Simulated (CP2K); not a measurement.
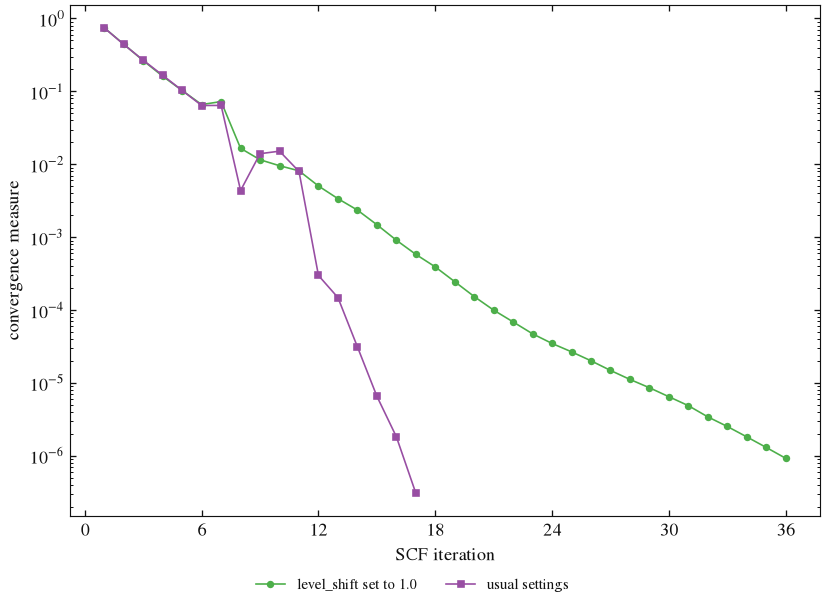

Two SCF runs that differ in one setting.
System: CH6InN (SMILES C[NH][InH2]).
Method: CP2K, RHF PM6.

> How did each SCF end?

“usual settings” converged in 17 iterations. “level_shift set to 1.0” converged in 36 iterations. A level shift pushes the empty orbitals up, which shortens each step: safer, but slower. Both end at the same energy within 1 meV.

Time and hardware: of two timed runs behind this (inputs of 9 atoms), the shorter took 0.28 s of wall time and the longer 0.3 s, on one thread of Arm Neoverse V1. The hosts were shared with other jobs.
